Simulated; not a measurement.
# Pd/LiH/Pd: point defects in the barrier, part 2 of 6

Aim: how do point defects in the barrier change the conductance of Pd/LiH/Pd? Both electrodes are Pd fcc(001) sqrt2 x sqrt2; the barrier is LiH rock salt(001) sqrt2 x sqrt2 (non-polar). In the first transport cell, after relaxation, the nearest pair of electrode and barrier is Pd–Li at 2.82 Å, along the normal, at the lower face and Pd–Li at 2.82 Å, along the normal, at the upper one. The defect repeats every 4.0 Å in its plane, so the defects form a dense ordered sheet. All share a net of side 4.01 Å, which strains the lower electrode by +1.8 % and the barrier by +0.0 %, against typed lattice constants near PBE's. The first steps treat the bulk electrodes alone.

PBE DFT, plane waves, PAW files (the session's first sound run).

So far: Starting point; The strained electrode.

**3. Relaxing the interfaces, 32 atoms**

System of this step: Pd/LiH/Pd. The cell holds 32 atoms: 16 Pd, 8 H and 8 Li. Its edges and angles: a = 4.010 Å, b = 4.010 Å, c = 39.128 Å, α = 90.0°, β = 90.0°, γ = 90.0°. Vacuum lies along c.

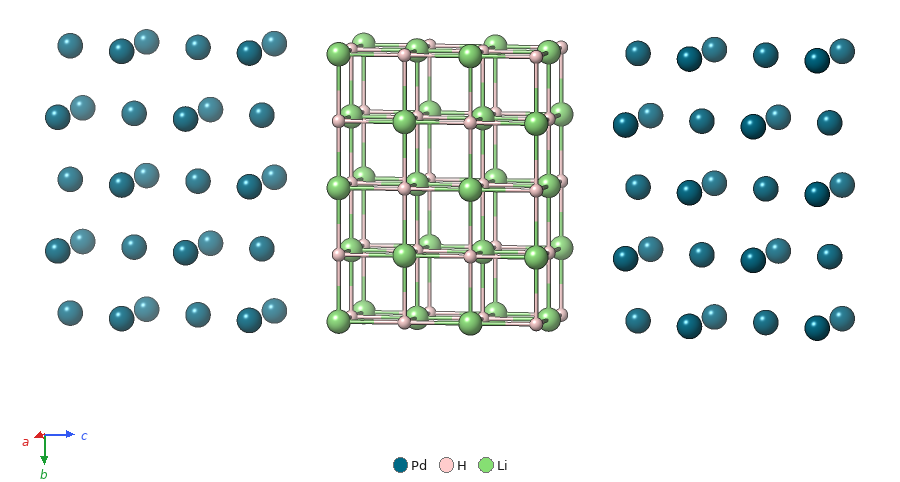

The cell of this step (palladium blue, hydrogen pink, lithium green). 1×2×1 cells are drawn. Some periodic images of atoms are drawn too.

The starting distances are typed guesses, too rough for a quantity that is exponential in distance. A short slab in vacuum serves: only the barrier and the layers next to it are taken over, and later cells can add or drop layers in the barrier's middle. The dipole correction removes the field that unlike faces would set up across the vacuum.

File input.yaml:

```yaml
crystal:
  lattice:
    - [4.01, 0.0, 0.0]
    - [0.0, 4.01, 0.0]
    - [0.0, 0.0, 39.128]
  atoms:
    - { symbol: Pd, position: [0.5, 0.0, 0.2044571662] }
    - { symbol: Pd, position: [0.0, 0.5, 0.2044571662] }
    - { symbol: Pd, position: [0.0, 0.0, 0.2541785933] }
    - { symbol: Pd, position: [0.5, 0.5, 0.2541785933] }
    - { symbol: Pd, position: [0.5, 0.0, 0.3039000204] }
    - { symbol: Pd, position: [0.0, 0.5, 0.3039000204] }
    - { symbol: Pd, position: [0.0, 0.0, 0.3536214476] }
    - { symbol: Pd, position: [0.5, 0.5, 0.3536214476] }
    - { symbol: H, position: [0.5, 0.0, 0.4231368841] }
    - { symbol: H, position: [0.0, 0.5, 0.4231368841] }
    - { symbol: Li, position: [0.0, 0.0, 0.4231368841] }
    - { symbol: Li, position: [0.5, 0.5, 0.4231368841] }
    - { symbol: H, position: [0.0, 0.0, 0.4743789614] }
    - { symbol: H, position: [0.5, 0.5, 0.4743789614] }
    - { symbol: Li, position: [0.5, 0.0, 0.4743789614] }
    - { symbol: Li, position: [0.0, 0.5, 0.4743789614] }
    - { symbol: H, position: [0.5, 0.0, 0.5256210386] }
    - { symbol: H, position: [0.0, 0.5, 0.5256210386] }
    - { symbol: Li, position: [0.0, 0.0, 0.5256210386] }
    - { symbol: Li, position: [0.5, 0.5, 0.5256210386] }
    - { symbol: H, position: [0.0, 0.0, 0.5768631159] }
    - { symbol: H, position: [0.5, 0.5, 0.5768631159] }
    - { symbol: Li, position: [0.5, 0.0, 0.5768631159] }
    - { symbol: Li, position: [0.0, 0.5, 0.5768631159] }
    - { symbol: Pd, position: [0.5, 0.0, 0.6463785524] }
    - { symbol: Pd, position: [0.0, 0.5, 0.6463785524] }
    - { symbol: Pd, position: [0.0, 0.0, 0.6960999796] }
    - { symbol: Pd, position: [0.5, 0.5, 0.6960999796] }
    - { symbol: Pd, position: [0.5, 0.0, 0.7458214067] }
    - { symbol: Pd, position: [0.0, 0.5, 0.7458214067] }
    - { symbol: Pd, position: [0.0, 0.0, 0.7955428338] }
    - { symbol: Pd, position: [0.5, 0.5, 0.7955428338] }
kpoints:
  mp_grid: { grid: [6, 6, 1] }
scf:
  occupations: { method: fermi_dirac, width: 0.1 }
  max_iter: 150
hamiltonian:
  xc: pbe
efield:
  axis: 3
  dipole_correction: true
relax:
  f_tol: 0.04
  max_steps: 60
output:
  forces: true
```

Run with:

```
> dft run input.yaml --threads 8 --pin off --max-ram 40960MiB --backend cuda --events-out ev --progress --plain --runs-dir out --max-vram 78GiB
```

Numbers of over 12 decimals in the logs are rounded to 6 here.

What it wrote:

```text
[...]
concurrent solve slots: 5 of 8 are kept, ahead of what memory takes: no pass of the eigensolver takes more rounds on 5
[...]
Crystal: 32 atoms, lattice volume = 629.182 Å³
Basis set: ecut = 420 eV, 12291 PW (Γ), exchange–correlation on 54×54×540 points (8 copies of the dense FFT grid, shifted against one another)
Bands: 192, of which v1, the nominal top of the filled ones, is band 160 counted from 1 (159 counted from 0)
Symmetry: 16 space group operations
k-points: 10 of 36
[...]
SCF iter   1: F=—  HF=-113331.203820 eV  |F-HF|=—  |Δ(HF+E_count)|=         —  Δρ=1.25e-2  dr2=8.54e0  ethr=1.77e-3  p=-0.000 e·Å  D=-4.19e-14 V/Å  ΔV_dip=0.00 eV  dr2_dipole=2.92e-7  V_vac-E_F(+/−)=4.74/4.74 eV  ⟨swp⟩=6.2  Hψ=7590  notcnv=0  defer=59
efield: sawtooth ramp at fractional position 0.9500 (placed from the atoms, in the widest stretch of the axis that holds none; the zero of the levels goes with the place), width 0.1000; the density the first Hamiltonian is built on has a dipole p = -0.000 e·Å; the dipole correction subtracts the counter field D = -4.19e-14 V/Å, which shifts the + side's vacuum level by +0.00 eV against the − side's; the planar-averaged density in the ramp window peaks in size at 2.6e-5 e/Å³
[...]
SCF iter   2: F=—  HF=-113330.956771 eV  |F-HF|=—  |Δ(HF+E_count)|=   2.47e-1  Δρ=7.39e-3  dr2=3.39e0  ethr=1.77e-3  p=-0.000 e·Å  D=-3.26e-6 V/Å  ΔV_dip=0.00 eV  dr2_dipole=1.57e-6  V_vac-E_F(+/−)=5.13/5.13 eV  ⟨swp⟩=2.1  Hψ=2306  notcnv=0  defer=144
[...]
SCF iter   9: F=-113330.856692 eV  HF=-113330.856708 eV  |F-HF|=1.60e-5  |Δ(HF+E_count)|=   5.42e-6  Δρ=3.12e-5  dr2=1.78e-5  ethr=1.25e-8  p=0.000 e·Å  D=1.13e-7 V/Å  ΔV_dip=-0.00 eV  dr2_dipole=2.41e-10  V_vac-E_F(+/−)=5.08/5.08 eV  ⟨swp⟩=3.0  Hψ=6166  notcnv=0
SCF 1 converged in 9 iterations: F = -113330.856692 eV  dr2 = 1.78e-5
[...]
relax step   1: F+E_penalty+E_count = -113330.85669242 eV  Δ(F+E_penalty+E_count) = +0.000e0 eV  max|allowed force component| = 2.691e-1 eV/Å  Δτ_max = 0.0000 Å  (9 SCF iters, dr2 threshold 4.00e-5 eV, accepted)
[...]
SCF iter   1: F=—  HF=-113331.071442 eV  |F-HF|=—  |Δ(HF+E_count)|=         —  Δρ=1.01e-2  dr2=1.20e0  ethr=3.76e-4  p=0.000 e·Å  D=1.13e-7 V/Å  ΔV_dip=-0.00 eV  dr2_dipole=7.15e-8  V_vac-E_F(+/−)=4.99/4.99 eV  ⟨swp⟩=1.2  Hψ=6675  notcnv=0  defer=124
[...]
SCF 2 converged in 8 iterations: F = -113330.918891 eV  dr2 = 3.26e-6
relax step   2: F+E_penalty+E_count = -113330.91889075 eV  Δ(F+E_penalty+E_count) = -6.220e-2 eV  max|allowed force component| = 1.575e-1 eV/Å  Δτ_max = 0.1296 Å  (8 SCF iters, dr2 threshold 4.53e-6 eV, accepted)
[...]
SCF 3 converged in 10 iterations: F = -113330.938400 eV  dr2 = 7.27e-8
relax step   3: F+E_penalty+E_count = -113330.93840010 eV  Δ(F+E_penalty+E_count) = -1.951e-2 eV  max|allowed force component| = 1.584e-2 eV/Å  Δτ_max = 0.0521 Å  (10 SCF iters, accepted)
SCF converged after 10 iterations
[...]
E_nonlocal   = 3229.857787
  E_hartree    = 185800.682378
  E_xc         = -2845.176767
  E_vxc        = -3573.254910  (∫ρ·V_xc dr)
  E_paw        = -60181.817472  (= ΣΔE_a)
  E_vpaw       = -5386.529602  (= ΣTr[D̂ρ^β])
  E_aug_tail   = -0.005667  (compensation charges beyond the density's cutoff)
  E_efield     = 0.000000  (sawtooth field / dipole correction)
  E_vefield    = 0.000000  (∫n·V_field dr)
  E_ewald      = 133310.612514
  E_smearing   = -1.037628  (= −TS)
  E_closure    = -0.000000  (closes the sum)
  Σ components = -113330.938400   (vs F -113330.938400, Δ=0.00e0)
--- Forces (eV/Å), atoms counted from 1 ---
  atom   1  Pd     0.00000000     0.00000000    -0.01049405
  atom   2  Pd     0.00000000     0.00000000    -0.01049405
  atom   3  Pd     0.00000000    -0.00000000     0.00366266
  atom   4  Pd     0.00000000    -0.00000000     0.00366266
  atom   5  Pd    -0.00000000     0.00000000     0.00100367
  atom   6  Pd    -0.00000000    -0.00000000     0.00100367
  atom   7  Pd    -0.00000000    -0.00000000     0.00245275
  atom   8  Pd    -0.00000000    -0.00000000     0.00245275
  atom   9  H      0.00000000     0.00000000     0.01583273
  atom  10  H      0.00000000     0.00000000     0.01583273
  atom  11  Li    -0.00000000    -0.00000000    -0.01193376
  atom  12  Li    -0.00000000    -0.00000000    -0.01193376
  atom  13  H     -0.00000000     0.00000000    -0.01396182
  atom  14  H     -0.00000000     0.00000000    -0.01396182
  atom  15  Li    -0.00000000     0.00000000     0.01282595
  atom  16  Li    -0.00000000     0.00000000     0.01282595
  atom  17  H     -0.00000000     0.00000000     0.01396549
  atom  18  H     -0.00000000     0.00000000     0.01396549
  atom  19  Li     0.00000000     0.00000000    -0.01283415
  atom  20  Li     0.00000000    -0.00000000    -0.01283415
  atom  21  H     -0.00000000     0.00000000    -0.01583745
  atom  22  H      0.00000000     0.00000000    -0.01583745
  atom  23  Li     0.00000000     0.00000000     0.01194063
  atom  24  Li     0.00000000     0.00000000     0.01194063
  atom  25  Pd     0.00000000     0.00000000    -0.00243267
  atom  26  Pd     0.00000000    -0.00000000    -0.00243267
  atom  27  Pd     0.00000000     0.00000000    -0.00103270
  atom  28  Pd     0.00000000    -0.00000000    -0.00103270
  atom  29  Pd     0.00000000    -0.00000000    -0.00368029
  atom  30  Pd     0.00000000    -0.00000000    -0.00368029
  atom  31  Pd    -0.00000000     0.00000000     0.01052574
  atom  32  Pd    -0.00000000    -0.00000000     0.01052574
  max |Σ_I F_I| component: 5.50e-6 eV/Å
--- Relaxed structure (3 steps of the walk, 3 accepted, 0 SCFs on fresh bases) ---
  F+E_penalty+E_count = -113330.93840010 eV   max|allowed force component| = 1.584e-2 eV/Å
  atoms:
    - { symbol: Pd, position: [0.5, 0, 0.206437] }
    - { symbol: Pd, position: [0, 0.5, 0.206437] }
    - { symbol: Pd, position: [0, 0, 0.254715] }
    - { symbol: Pd, position: [0.5, 0.5, 0.254715] }
    - { symbol: Pd, position: [0.5, 0, 0.303339] }
    - { symbol: Pd, position: [0, 0.5, 0.303339] }
    - { symbol: Pd, position: [0, 0, 0.351839] }
    - { symbol: Pd, position: [0.5, 0.5, 0.351839] }
    - { symbol: H, position: [0.5, 0, 0.424082] }
    - { symbol: H, position: [0, 0.5, 0.424082] }
    - { symbol: Li, position: [0, 0, 0.424028] }
    - { symbol: Li, position: [0.5, 0.5, 0.424028] }
    - { symbol: H, position: [0, 0, 0.474734] }
    - { symbol: H, position: [0.5, 0.5, 0.474734] }
    - { symbol: Li, position: [0.5, 0, 0.474441] }
    - { symbol: Li, position: [0, 0.5, 0.474441] }
    - { symbol: H, position: [0.5, 0, 0.525266] }
    - { symbol: H, position: [0, 0.5, 0.525266] }
    - { symbol: Li, position: [0, 0, 0.525559] }
    - { symbol: Li, position: [0.5, 0.5, 0.525559] }
    - { symbol: H, position: [0, 0, 0.575918] }
    - { symbol: H, position: [0.5, 0.5, 0.575918] }
    - { symbol: Li, position: [0.5, 0, 0.575972] }
    - { symbol: Li, position: [0, 0.5, 0.575972] }
    - { symbol: Pd, position: [0.5, 0, 0.648160] }
    - { symbol: Pd, position: [0, 0.5, 0.648160] }
    - { symbol: Pd, position: [0, 0, 0.696661] }
    - { symbol: Pd, position: [0.5, 0.5, 0.696661] }
    - { symbol: Pd, position: [0.5, 0, 0.745285] }
    - { symbol: Pd, position: [0, 0.5, 0.745285] }
    - { symbol: Pd, position: [0, 0, 0.793563] }
    - { symbol: Pd, position: [0.5, 0.5, 0.793563] }
```

Elapsed: 3.1 s, on 1 × NVIDIA GB200 with 8 threads of Arm Neoverse V2, shared host; peak memory 1.2 GiB.

Step by step:

| step | energy less that of the first step (eV) | largest force component (eV/Å) |
| --- | --- | --- |
| 1 | 0.0000 | 0.2691 |
| 2 | -0.0622 | 0.1575 |
| 3 | -0.0817 | 0.0158 |

Forces are held to the 16 operations that the run works with; a distortion that breaks them can't arise in this run.

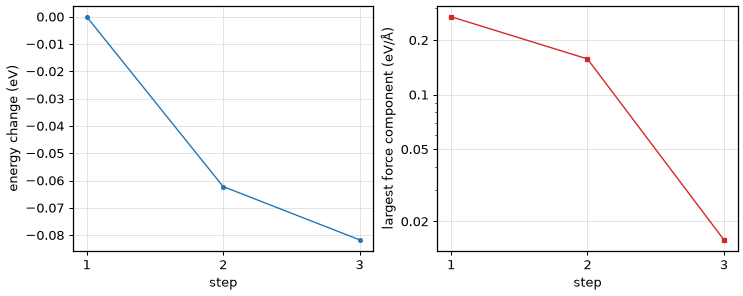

Energy and largest force along the relaxation.

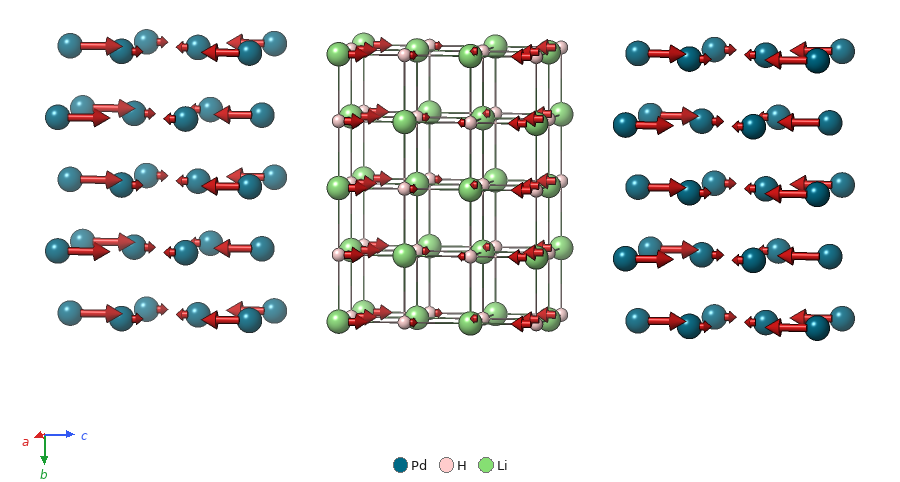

Displacements in the relaxation, exaggerated; the longest in the cell stands for 0.08 Å. 1×2×1 cells are drawn. Some periodic images of atoms are drawn too.

The atoms that moved most (Å):

| atom | dx | dy | dz | length |
| --- | --- | --- | --- | --- |
| Pd31 | 0.000 | 0.000 | -0.077 | 0.077 |
| Pd32 | 0.000 | 0.000 | -0.077 | 0.077 |
| Pd1 | 0.000 | 0.000 | 0.077 | 0.077 |
| Pd2 | 0.000 | 0.000 | 0.077 | 0.077 |
| Pd7 | 0.000 | 0.000 | -0.070 | 0.070 |
| Pd8 | 0.000 | 0.000 | -0.070 | 0.070 |
| Pd25 | 0.000 | 0.000 | 0.070 | 0.070 |
| Pd26 | 0.000 | 0.000 | 0.070 | 0.070 |

This step gave:

```yaml
free_energy: -113330.9384 eV
fermi_energy: 5.517 eV
work_function_upper_face: 5.065 eV
work_function_lower_face: 5.066 eV
dipole_moment: 3.49e-5 e·Å
dipole_field: 1.00e-5 V/Å
```

The largest force component on a free atom ends at 0.016 eV/Å. The work functions of the outer faces are 5.07 and 5.07 eV.

(Part 2 of 6 ends here.)

[Logs are printed without paths, hosts, clocks, repeated set-up lines and the standing remarks that a program may print on its own settings, such as how far it seeks lower states.]

[Hosts, paths, dates, database ids (printed as entryN), source tags and the programs' standing remarks are cut or masked in the printed files.]
